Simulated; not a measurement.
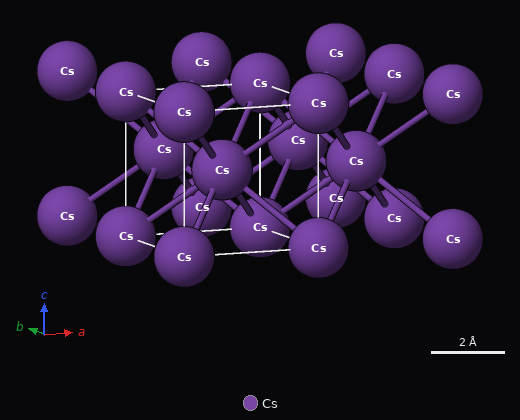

Fig. 1: The input geometry (ball-and-stick view of the cell 2 times as large as that of the calculation, set on its symmetry axes, repeated 2 × 2 × 1, seen slightly off an axis).

**Geometry relaxation, with input and output: Cs (part 1 of 2)**

- system: Cs (Im-3m, 1 atom in the cell)
- method: DFT, PBE, PAW with the program's earlier generated frozen-core files (soft_1), scalar-relativistic, PAW set soft_1, no spin polarisation

The structure was built on a prototype by a generator; it need not be a known phase. It belongs to a series of runs on one base structure; here: cell and atoms relaxed from a first guess.

## What the program printed
```
Engine: dft, aarch64-unknown-linux-gnu
Pseudopotentials: kind: paw
Pseudopotential: Cs, paw, valence charge 9, recommended cutoff 420 eV (normal), [file]
Functional definition: PBE
  parameter kappa = 0.804
  parameter beta = 0.06672455060314922
  exchange = pbe_x(kappa = kappa, mu = beta*pi^2/3)
  correlation = pbe_c(beta = beta)
Crystal: 1 atoms, lattice volume = 33.371 Å³
Basis set: ecut = 420 eV, 627 PW (Γ), exchange–correlation on 48×48×48 points (8 copies of the dense FFT grid, shifted against one another)
Bands: 9, of which v1, the nominal top of the filled ones, is band 5 counted from 1 (4 counted from 0)
Symmetry: 48 space group operations
Space group: Im-3m (ITA 229), of the structure as read, at distance tolerance 3.2e-5 Å
k-points: 84 of 2197
Non-local potential: Cs, projectors of the file, l = 0: 3, l = 1: 2, l = 2: 2, l = 3: 2
PAW form: soft (Blöchl's): semilocal exchange-correlation on the pseudo side does not see the compensation charge
PAW one-centre angular grid: Cs, 194 points (default); XC on 64 Gauss nodes
Initial density: superposition of atomic densities (chi_scale 0.1, normalization cell)
Initial wavefunctions: pseudopotential atomic-orbital guess
Functional: x = pbe(κ = 0.804, μ = 0.2195149727645171), c = pbe(β = 0.06672455060314922)
SCF iter   1: F=—  HF=-5669.592249 eV  |F-HF|=—  |Δ(HF+E_count)|=         —  Δρ=2.25e-2  dr2=2.40e-1  ethr=3.10e-3  ⟨swp⟩=6.9  Hψ=6199  notcnv=0
preconditioner: auto → Kerker (q_TF=auto, 2.193 Å⁻¹)  [metal: Δε(μ)=0.053 eV  Ē_g=12.981 eV  σ=0.080 eV  W_gap=0.16  n_scr=12 (ndim 8)  ℏωp=17.0 eV  f_vac=0.002  D(μ)=1.25/eV (n_scr^D=12)]
SCF iter   2: F=—  HF=-5669.522096 eV  |F-HF|=—  |Δ(HF+E_count)|=   7.02e-2  Δρ=1.40e-2  dr2=1.02e-1  ethr=2.67e-3  ⟨swp⟩=2.0  Hψ=1693  notcnv=0  defer=1
SCF iter   3: F=—  HF=-5669.476045 eV  |F-HF|=—  |Δ(HF+E_count)|=   4.61e-2  Δρ=2.75e-3  dr2=1.33e-3  ethr=1.13e-3  ⟨swp⟩=2.9  Hψ=1611  notcnv=0  defer=1
SCF iter   4: F=—  HF=-5669.476753 eV  |F-HF|=—  |Δ(HF+E_count)|=   7.08e-4  Δρ=8.27e-4  dr2=3.88e-4  ethr=1.48e-5  ⟨swp⟩=2.0  Hψ=1390  notcnv=0  defer=1
SCF iter   5: F=—  HF=-5669.476645 eV  |F-HF|=—  |Δ(HF+E_count)|=   1.08e-4  Δρ=2.07e-4  dr2=2.20e-5  ethr=4.32e-6  ⟨swp⟩=2.1  Hψ=1134  notcnv=0  defer=1
SCF iter   6: F=—  HF=-5669.476643 eV  |F-HF|=—  |Δ(HF+E_count)|=   1.66e-6  Δρ=2.25e-5  dr2=1.94e-7  ethr=2.45e-7  ⟨swp⟩=2.6  Hψ=1174  notcnv=0  defer=1
SCF iter   7: F=-5669.476643 eV  HF=-5669.476643 eV  |F-HF|=4.73e-10  |Δ(HF+E_count)|=   2.80e-8  Δρ=1.17e-6  dr2=3.19e-10  ethr=1.11e-9  ⟨swp⟩=4.0  Hψ=2237  notcnv=0
SCF 1 converged in 7 iterations: F = -5669.476643 eV  dr2 = 3.19e-10
  greatest PAW one-centre occupation: 0.928 electrons in one spin orbital (limit 2), on the Cs atom at site 0 (counted from 0), in its partial waves of l = 0
relax step   1: F+E_penalty+E_count = -5669.47664350 eV  Δ(F+E_penalty+E_count) = +0.000e0 eV  max|allowed force component| = 0.000e0 eV/Å  Δτ_max = 0.0000 Å  P = +11.616 GPa  Ω = 33.371 Å³  (7 SCF iters, dr2 threshold 1.00e-7 eV, accepted)
Crystal: 1 atoms, lattice volume = 38.493 Å³
Basis set: ecut = 420 eV, 767 PW (Γ), exchange–correlation on 48×48×48 points (8 copies of the dense FFT grid, shifted against one another)
Initial density: handed on by an earlier stage of this run
Initial wavefunctions: those handed on with the density
iter 1 solved again at ethr=1.34e-4 eV; its pass at ethr=3.10e-3 eV (dr2=1.21e-2 eV) is discarded
SCF iter   1: F=—  HF=-5669.794605 eV  |F-HF|=—  |Δ(HF+E_count)|=         —  Δρ=4.50e-3  dr2=1.31e-2  ethr=1.34e-4  ⟨swp⟩=1.0  Hψ=7317  notcnv=0
preconditioner: auto → Kerker (q_TF=auto, 2.141 Å⁻¹)  [metal: Δε(μ)=0.034 eV  Ē_g=12.783 eV  σ=0.080 eV  W_gap=0.10  n_scr=12 (ndim 8)  ℏωp=15.8 eV  f_vac=0.002  D(μ)=1.55/eV (n_scr^D=12)]
SCF iter   2: F=—  HF=-5669.791254 eV  |F-HF|=—  |Δ(HF+E_count)|=   3.35e-3  Δρ=2.74e-3  dr2=5.22e-3  ethr=1.34e-4  ⟨swp⟩=1.1  Hψ=762  notcnv=0
SCF iter   3: F=—  HF=-5669.789139 eV  |F-HF|=—  |Δ(HF+E_count)|=   2.12e-3  Δρ=5.89e-4  dr2=7.56e-5  ethr=5.81e-5  ⟨swp⟩=2.5  Hψ=1353  notcnv=0
SCF iter   4: F=—  HF=-5669.789192 eV  |F-HF|=—  |Δ(HF+E_count)|=   5.34e-5  Δρ=1.34e-4  dr2=6.79e-6  ethr=8.40e-7  ⟨swp⟩=2.4  Hψ=1095  notcnv=0
SCF iter   5: F=—  HF=-5669.789192 eV  |F-HF|=—  |Δ(HF+E_count)|=   2.98e-7  Δρ=2.33e-5  dr2=1.88e-7  ethr=7.54e-8  ⟨swp⟩=2.4  Hψ=1150  notcnv=0
SCF iter   6: F=-5669.789192 eV  HF=-5669.789192 eV  |F-HF|=2.78e-9  |Δ(HF+E_count)|=   1.40e-7  Δρ=2.38e-6  dr2=1.57e-9  ethr=1.11e-9  ⟨swp⟩=4.1  Hψ=2300  notcnv=0
SCF 2 converged in 6 iterations: F = -5669.789192 eV  dr2 = 1.57e-9
  greatest PAW one-centre occupation: 0.931 electrons in one spin orbital (limit 2), on the Cs atom at site 0 (counted from 0), in its partial waves of l = 0
relax step   2: F+E_penalty+E_count = -5669.78919234 eV  Δ(F+E_penalty+E_count) = -3.125e-1 eV  max|allowed force component| = 0.000e0 eV/Å  Δτ_max = 0.0000 Å  P = +8.259 GPa  Ω = 38.493 Å³  energy of the carried Pulay correction = -4.359e-5 eV  (6 SCF iters, dr2 threshold 1.00e-7 eV, accepted)
Crystal: 1 atoms, lattice volume = 44.115 Å³
Basis set: ecut = 420 eV, 887 PW (Γ), exchange–correlation on 48×48×48 points (8 copies of the dense FFT grid, shifted against one another)
iter 1 solved again at ethr=1.17e-4 eV; its pass at ethr=3.10e-3 eV (dr2=1.05e-2 eV) is discarded
SCF iter   1: F=—  HF=-5670.048587 eV  |F-HF|=—  |Δ(HF+E_count)|=         —  Δρ=3.80e-3  dr2=1.15e-2  ethr=1.17e-4  ⟨swp⟩=1.0  Hψ=7263  notcnv=0
preconditioner: auto → Kerker (q_TF=auto, 2.093 Å⁻¹)  [metal: Δε(μ)=0.006 eV  Ē_g=12.532 eV  σ=0.080 eV  W_gap=0.02  n_scr=12 (ndim 8)  ℏωp=14.8 eV  f_vac=0.002  D(μ)=1.77/eV (n_scr^D=12)]
SCF iter   2: F=—  HF=-5670.045806 eV  |F-HF|=—  |Δ(HF+E_count)|=   2.78e-3  Δρ=2.32e-3  dr2=4.65e-3  ethr=1.17e-4  ⟨swp⟩=1.0  Hψ=756  notcnv=0
SCF iter   3: F=—  HF=-5670.044101 eV  |F-HF|=—  |Δ(HF+E_count)|=   1.71e-3  Δρ=5.44e-4  dr2=8.77e-5  ethr=5.16e-5  ⟨swp⟩=2.8  Hψ=1234  notcnv=0
SCF iter   4: F=—  HF=-5670.044160 eV  |F-HF|=—  |Δ(HF+E_count)|=   5.86e-5  Δρ=1.28e-4  dr2=7.25e-6  ethr=9.75e-7  ⟨swp⟩=2.1  Hψ=970  notcnv=0
SCF iter   5: F=—  HF=-5670.044160 eV  |F-HF|=—  |Δ(HF+E_count)|=   6.90e-7  Δρ=2.39e-5  dr2=2.54e-7  ethr=8.06e-8  ⟨swp⟩=2.2  Hψ=1087  notcnv=0
SCF iter   6: F=-5670.044160 eV  HF=-5670.044160 eV  |F-HF|=5.07e-9  |Δ(HF+E_count)|=   1.67e-7  Δρ=2.71e-6  dr2=2.67e-9  ethr=1.11e-9  ⟨swp⟩=4.5  Hψ=2387  notcnv=0
SCF 3 converged in 6 iterations: F = -5670.044160 eV  dr2 = 2.67e-9
  greatest PAW one-centre occupation: 0.933 electrons in one spin orbital (limit 2), on the Cs atom at site 0 (counted from 0), in its partial waves of l = 0
relax step   3: F+E_penalty+E_count = -5670.04416049 eV  Δ(F+E_penalty+E_count) = -2.550e-1 eV  max|allowed force component| = 0.000e0 eV/Å  Δτ_max = 0.0000 Å  P = +6.381 GPa  Ω = 44.115 Å³  energy of the carried Pulay correction = -8.486e-5 eV  (6 SCF iters, dr2 threshold 1.00e-7 eV, accepted)
Crystal: 1 atoms, lattice volume = 50.258 Å³
Basis set: ecut = 420 eV, 959 PW (Γ), exchange–correlation on 48×48×48 points (8 copies of the dense FFT grid, shifted against one another)
iter 1 solved again at ethr=8.29e-5 eV; its pass at ethr=3.10e-3 eV (dr2=7.46e-3 eV) is discarded
SCF iter   1: F=—  HF=-5670.262394 eV  |F-HF|=—  |Δ(HF+E_count)|=         —  Δρ=2.87e-3  dr2=8.25e-3  ethr=8.29e-5  ⟨swp⟩=1.1  Hψ=7210  notcnv=0
preconditioner: auto → Kerker (q_TF=auto, 2.048 Å⁻¹)  [metal: Δε(μ)=0.038 eV  Ē_g=12.126 eV  σ=0.080 eV  W_gap=0.12  n_scr=12 (ndim 8)  ℏωp=13.9 eV  f_vac=0.001  D(μ)=1.67/eV (n_scr^D=12)]
SCF iter   2: F=—  HF=-5670.260354 eV  |F-HF|=—  |Δ(HF+E_count)|=   2.04e-3  Δρ=1.77e-3  dr2=3.45e-3  ethr=8.29e-5  ⟨swp⟩=1.0  Hψ=756  notcnv=0
SCF iter   3: F=—  HF=-5670.259091 eV  |F-HF|=—  |Δ(HF+E_count)|=   1.26e-3  Δρ=4.62e-4  dr2=7.80e-5  ethr=3.83e-5  ⟨swp⟩=2.7  Hψ=1190  notcnv=0
SCF iter   4: F=—  HF=-5670.259139 eV  |F-HF|=—  |Δ(HF+E_count)|=   4.79e-5  Δρ=1.26e-4  dr2=9.30e-6  ethr=8.67e-7  ⟨swp⟩=2.6  Hψ=1157  notcnv=0
SCF iter   5: F=—  HF=-5670.259138 eV  |F-HF|=—  |Δ(HF+E_count)|=   5.97e-7  Δρ=2.36e-5  dr2=3.10e-7  ethr=1.03e-7  ⟨swp⟩=2.2  Hψ=1081  notcnv=0
SCF iter   6: F=-5670.259138 eV  HF=-5670.259138 eV  |F-HF|=8.02e-9  |Δ(HF+E_count)|=   1.89e-7  Δρ=3.11e-6  dr2=5.21e-9  ethr=1.11e-9  ⟨swp⟩=4.5  Hψ=2365  notcnv=0
SCF 4 converged in 6 iterations: F = -5670.259138 eV  dr2 = 5.21e-9
relax step   4: F+E_penalty+E_count = -5670.25913820 eV  Δ(F+E_penalty+E_count) = -2.150e-1 eV  max|allowed force component| = 0.000e0 eV/Å  Δτ_max = 0.0000 Å  P = +4.886 GPa  Ω = 50.258 Å³  energy of the carried Pulay correction = -1.237e-4 eV  (6 SCF iters, dr2 threshold 1.00e-7 eV, accepted)
Crystal: 1 atoms, lattice volume = 56.947 Å³
Basis set: ecut = 420 eV, 1061 PW (Γ), exchange–correlation on 48×48×48 points (8 copies of the dense FFT grid, shifted against one another)
iter 1 solved again at ethr=5.55e-5 eV; its pass at ethr=3.10e-3 eV (dr2=5.00e-3 eV) is discarded
SCF iter   1: F=—  HF=-5670.438751 eV  |F-HF|=—  |Δ(HF+E_count)|=         —  Δρ=2.16e-3  dr2=5.74e-3  ethr=5.55e-5  ⟨swp⟩=1.7  Hψ=7364  notcnv=0
preconditioner: auto → Kerker (q_TF=auto, 2.006 Å⁻¹)  [metal: Δε(μ)=0.027 eV  Ē_g=11.921 eV  σ=0.080 eV  W_gap=0.08  n_scr=12 (ndim 8)  ℏωp=13.0 eV  f_vac=0.001  D(μ)=1.57/eV (n_scr^D=12)]
SCF iter   2: F=—  HF=-5670.437341 eV  |F-HF|=—  |Δ(HF+E_count)|=   1.41e-3  Δρ=1.35e-3  dr2=2.46e-3  ethr=5.55e-5  ⟨swp⟩=1.0  Hψ=756  notcnv=0
SCF iter   3: F=—  HF=-5670.436450 eV  |F-HF|=—  |Δ(HF+E_count)|=   8.91e-4  Δρ=3.80e-4  dr2=6.59e-5  ethr=2.74e-5  ⟨swp⟩=2.6  Hψ=1148  notcnv=0
SCF iter   4: F=—  HF=-5670.436498 eV  |F-HF|=—  |Δ(HF+E_count)|=   4.82e-5  Δρ=1.13e-4  dr2=9.88e-6  ethr=7.33e-7  ⟨swp⟩=2.6  Hψ=1164  notcnv=0
SCF iter   5: F=—  HF=-5670.436497 eV  |F-HF|=—  |Δ(HF+E_count)|=   1.62e-6  Δρ=2.13e-5  dr2=3.04e-7  ethr=1.10e-7  ⟨swp⟩=2.3  Hψ=1112  notcnv=0
SCF iter   6: F=-5670.436497 eV  HF=-5670.436497 eV  |F-HF|=9.33e-9  |Δ(HF+E_count)|=   1.97e-7  Δρ=3.33e-6  dr2=8.09e-9  ethr=1.11e-9  ⟨swp⟩=4.5  Hψ=2345  notcnv=0
SCF 5 converged in 6 iterations: F = -5670.436497 eV  dr2 = 8.09e-9
relax step   5: F+E_penalty+E_count = -5670.43649677 eV  Δ(F+E_penalty+E_count) = -1.774e-1 eV  max|allowed force component| = 0.000e0 eV/Å  Δτ_max = 0.0000 Å  P = +3.641 GPa  Ω = 56.947 Å³  energy of the carried Pulay correction = -1.603e-4 eV  (6 SCF iters, dr2 threshold 1.00e-7 eV, accepted)
Crystal: 1 atoms, lattice volume = 64.205 Å³
Basis set: ecut = 420 eV, 1253 PW (Γ), exchange–correlation on 48×48×48 points (8 copies of the dense FFT grid, shifted against one another)
iter 1 solved again at ethr=3.35e-5 eV; its pass at ethr=3.10e-3 eV (dr2=3.02e-3 eV) is discarded
SCF iter   1: F=—  HF=-5670.575688 eV  |F-HF|=—  |Δ(HF+E_count)|=         —  Δρ=1.59e-3  dr2=3.69e-3  ethr=3.35e-5  ⟨swp⟩=2.2  Hψ=7497  notcnv=0
preconditioner: auto → Kerker (q_TF=auto, 1.966 Å⁻¹)  [metal: Δε(μ)=0.007 eV  Ē_g=11.842 eV  σ=0.080 eV  W_gap=0.02  n_scr=12 (ndim 8)  ℏωp=12.3 eV  f_vac=0.001  D(μ)=1.59/eV (n_scr^D=12)]
SCF iter   2: F=—  HF=-5670.574825 eV  |F-HF|=—  |Δ(HF+E_count)|=   8.63e-4  Δρ=9.98e-4  dr2=1.59e-3  ethr=3.35e-5  ⟨swp⟩=1.0  Hψ=756  notcnv=0
SCF iter   3: F=—  HF=-5670.574245 eV  |F-HF|=—  |Δ(HF+E_count)|=   5.80e-4  Δρ=2.59e-4  dr2=4.80e-5  ethr=1.77e-5  ⟨swp⟩=2.7  Hψ=1156  notcnv=0
SCF iter   4: F=—  HF=-5670.574282 eV  |F-HF|=—  |Δ(HF+E_count)|=   3.62e-5  Δρ=4.69e-5  dr2=1.96e-6  ethr=5.33e-7  ⟨swp⟩=2.1  Hψ=988  notcnv=0
SCF iter   5: F=-5670.574284 eV  HF=-5670.574284 eV  |F-HF|=8.12e-8  |Δ(HF+E_count)|=   2.10e-6  Δρ=1.05e-5  dr2=9.26e-8  ethr=1.11e-9  ⟨swp⟩=3.8  Hψ=3025  notcnv=0
SCF 6 converged in 5 iterations: F = -5670.574284 eV  dr2 = 9.26e-8
  greatest PAW one-centre occupation: 0.932 electrons in one spin orbital (limit 2), on the Cs atom at site 0 (counted from 0), in its partial waves of l = 0
relax step   6: F+E_penalty+E_count = -5670.57428377 eV  Δ(F+E_penalty+E_count) = -1.378e-1 eV  max|allowed force component| = 0.000e0 eV/Å  Δτ_max = 0.0000 Å  P = +2.488 GPa  Ω = 64.205 Å³  energy of the carried Pulay correction = -1.945e-4 eV  (5 SCF iters, dr2 threshold 1.00e-7 eV, accepted)
Crystal: 1 atoms, lattice volume = 72.054 Å³
Basis set: ecut = 420 eV, 1433 PW (Γ), exchange–correlation on 48×48×48 points (8 copies of the dense FFT grid, shifted against one another)
iter 1 solved again at ethr=1.85e-5 eV; its pass at ethr=3.10e-3 eV (dr2=1.67e-3 eV) is discarded
SCF iter   1: F=—  HF=-5670.670657 eV  |F-HF|=—  |Δ(HF+E_count)|=         —  Δρ=1.20e-3  dr2=2.17e-3  ethr=1.85e-5  ⟨swp⟩=2.6  Hψ=7339  notcnv=0
eigensolver tolerance schedule calibrated: the retry pair's looser diagonalisation under-reported the residual by θ = 0.23 (0.10/decade); ethr = c·dr2/N_el runs at the constant in force after the calibration composes with the one it found (an armed cap, an earlier calibration), c = 9.2e-2
preconditioner: auto → Kerker (q_TF=auto, 1.929 Å⁻¹)  [metal: Δε(μ)=0.036 eV  Ē_g=11.616 eV  σ=0.080 eV  W_gap=0.11  n_scr=12 (ndim 8)  ℏωp=11.6 eV  f_vac=0.001  D(μ)=1.41/eV (n_scr^D=12)]
SCF iter   2: F=—  HF=-5670.670197 eV  |F-HF|=—  |Δ(HF+E_count)|=   4.60e-4  Δρ=7.53e-4  dr2=9.48e-4  ethr=1.85e-5  ⟨swp⟩=1.0  Hψ=756  notcnv=0
SCF iter   3: F=—  HF=-5670.669841 eV  |F-HF|=—  |Δ(HF+E_count)|=   3.56e-4  Δρ=1.77e-4  dr2=3.26e-5  ethr=9.66e-6  ⟨swp⟩=2.7  Hψ=1171  notcnv=0
SCF iter   4: F=—  HF=-5670.669835 eV  |F-HF|=—  |Δ(HF+E_count)|=   6.37e-6  Δρ=3.93e-5  dr2=1.40e-6  ethr=3.32e-7  ⟨swp⟩=2.2  Hψ=1106  notcnv=0
SCF iter   5: F=-5670.669837 eV  HF=-5670.669837 eV  |F-HF|=8.66e-8  |Δ(HF+E_count)|=   1.91e-6  Δρ=7.24e-6  dr2=3.80e-8  ethr=1.02e-9  ⟨swp⟩=3.0  Hψ=3032  notcnv=0
SCF 7 converged in 5 iterations: F = -5670.669837 eV  dr2 = 3.80e-8
  greatest PAW one-centre occupation: 0.930 electrons in one spin orbital (limit 2), on the Cs atom at site 0 (counted from 0), in its partial waves of l = 0
relax step   7: F+E_penalty+E_count = -5670.66983710 eV  Δ(F+E_penalty+E_count) = -9.555e-2 eV  max|allowed force component| = 0.000e0 eV/Å  Δτ_max = 0.0000 Å  P = +1.434 GPa  Ω = 72.054 Å³  energy of the carried Pulay correction = -2.265e-4 eV  (5 SCF iters, dr2 threshold 1.00e-7 eV, accepted)
Crystal: 1 atoms, lattice volume = 80.519 Å³
Basis set: ecut = 420 eV, 1553 PW (Γ), exchange–correlation on 48×48×48 points (8 copies of the dense FFT grid, shifted against one another)
iter 1 solved again at ethr=1.11e-5 eV; its pass at ethr=3.10e-3 eV (dr2=9.95e-4 eV) is discarded
SCF iter   1: F=—  HF=-5670.719868 eV  |F-HF|=—  |Δ(HF+E_count)|=         —  Δρ=9.89e-4  dr2=1.28e-3  ethr=1.11e-5  ⟨swp⟩=2.8  Hψ=7272  notcnv=0
preconditioner: auto → Kerker (q_TF=auto, 1.894 Å⁻¹)  [metal: Δε(μ)=0.039 eV  Ē_g=11.535 eV  σ=0.080 eV  W_gap=0.12  n_scr=12 (ndim 8)  ℏωp=10.9 eV  f_vac=0.001  D(μ)=1.28/eV (n_scr^D=12)]
SCF iter   2: F=—  HF=-5670.719651 eV  |F-HF|=—  |Δ(HF+E_count)|=   2.17e-4  Δρ=6.18e-4  dr2=5.79e-4  ethr=1.11e-5  ⟨swp⟩=1.0  Hψ=756  notcnv=0
SCF iter   3: F=—  HF=-5670.719453 eV  |F-HF|=—  |Δ(HF+E_count)|=   1.98e-4  Δρ=1.31e-4  dr2=2.17e-5  ethr=6.43e-6  ⟨swp⟩=2.2  Hψ=1139  notcnv=0
SCF iter   4: F=—  HF=-5670.719461 eV  |F-HF|=—  |Δ(HF+E_count)|=   8.13e-6  Δρ=3.20e-5  dr2=1.01e-6  ethr=2.41e-7  ⟨swp⟩=2.1  Hψ=1134  notcnv=0
SCF iter   5: F=-5670.719463 eV  HF=-5670.719463 eV  |F-HF|=7.13e-8  |Δ(HF+E_count)|=   1.37e-6  Δρ=5.97e-6  dr2=3.30e-8  ethr=1.11e-9  ⟨swp⟩=4.5  Hψ=2323  notcnv=0
SCF 8 converged in 5 iterations: F = -5670.719463 eV  dr2 = 3.30e-8
  greatest PAW one-centre occupation: 0.929 electrons in one spin orbital (limit 2), on the Cs atom at site 0 (counted from 0), in its partial waves of l = 0
relax step   8: F+E_penalty+E_count = -5670.71946286 eV  Δ(F+E_penalty+E_count) = -4.963e-2 eV  max|allowed force component| = 0.000e0 eV/Å  Δτ_max = 0.0000 Å  P = +0.485 GPa  Ω = 80.519 Å³  energy of the carried Pulay correction = -2.564e-4 eV  (5 SCF iters, dr2 threshold 1.00e-7 eV, accepted)
Crystal: 1 atoms, lattice volume = 85.645 Å³
Basis set: ecut = 420 eV, 1721 PW (Γ), exchange–correlation on 48×48×48 points (8 copies of the dense FFT grid, shifted against one another)
iter 1 solved again at ethr=2.16e-6 eV; its pass at ethr=3.10e-3 eV (dr2=1.95e-4 eV) is discarded
SCF iter   1: F=—  HF=-5670.727367 eV  |F-HF|=—  |Δ(HF+E_count)|=         —  Δρ=5.18e-4  dr2=2.71e-4  ethr=2.16e-6  ⟨swp⟩=2.7  Hψ=7093  notcnv=0
preconditioner: auto → Kerker (q_TF=auto, 1.874 Å⁻¹)  [metal: Δε(μ)=0.054 eV  Ē_g=2.935 eV  σ=0.080 eV  W_gap=0.17  n_scr=12 (ndim 8)  ℏωp=4.0 eV  f_vac=0.001  D(μ)=1.25/eV (n_scr^D=12)]
SCF iter   2: F=—  HF=-5670.727338 eV  |F-HF|=—  |Δ(HF+E_count)|=   2.89e-5  Δρ=3.15e-4  dr2=1.26e-4  ethr=2.16e-6  ⟨swp⟩=1.0  Hψ=756  notcnv=0
SCF iter   3: F=—  HF=-5670.727302 eV  |F-HF|=—  |Δ(HF+E_count)|=   3.59e-5  Δρ=6.36e-5  dr2=4.79e-6  ethr=1.40e-6  ⟨swp⟩=2.1  Hψ=1126  notcnv=0
SCF iter   4: F=—  HF=-5670.727349 eV  |F-HF|=—  |Δ(HF+E_count)|=   4.69e-5  Δρ=1.21e-5  dr2=1.97e-7  ethr=5.33e-8  ⟨swp⟩=2.4  Hψ=1083  notcnv=0
SCF iter   5: F=-5670.727349 eV  HF=-5670.727349 eV  |F-HF|=1.64e-8  |Δ(HF+E_count)|=   2.70e-7  Δρ=2.92e-6  dr2=1.09e-8  ethr=1.11e-9  ⟨swp⟩=4.0  Hψ=2229  notcnv=0
SCF 9 converged in 5 iterations: F = -5670.727349 eV  dr2 = 1.09e-8
relax step   9: F+E_penalty+E_count = -5670.72734943 eV  Δ(F+E_penalty+E_count) = -7.887e-3 eV  max|allowed force component| = 0.000e0 eV/Å  Δτ_max = 0.0000 Å  P = +0.023 GPa  Ω = 85.645 Å³  energy of the carried Pulay correction = -2.726e-4 eV  (5 SCF iters, dr2 threshold 1.00e-7 eV, accepted)
Basis set: ecut = 420 eV, 1721 PW (Γ), exchange–correlation on 72×72×72 points (8 copies of the dense FFT grid, shifted against one another)
Initial wavefunctions: pseudopotential atomic-orbital guess (no wavefunctions were taken with the density)
iter 1 solved again at ethr=1.53e-5 eV; its pass at ethr=3.10e-3 eV (dr2=1.37e-3 eV) is discarded
```

Run time: the run behind this took 37 s on one thread of Arm Neoverse V1, with a peak memory of 0.42 GiB. Launch command: `dft run input.yaml --threads 1 --pin off --max-ram 2048MiB --backend cpu --events-out ev --progress --plain --runs-dir out`. The host was shared with other jobs. The program was a development build.
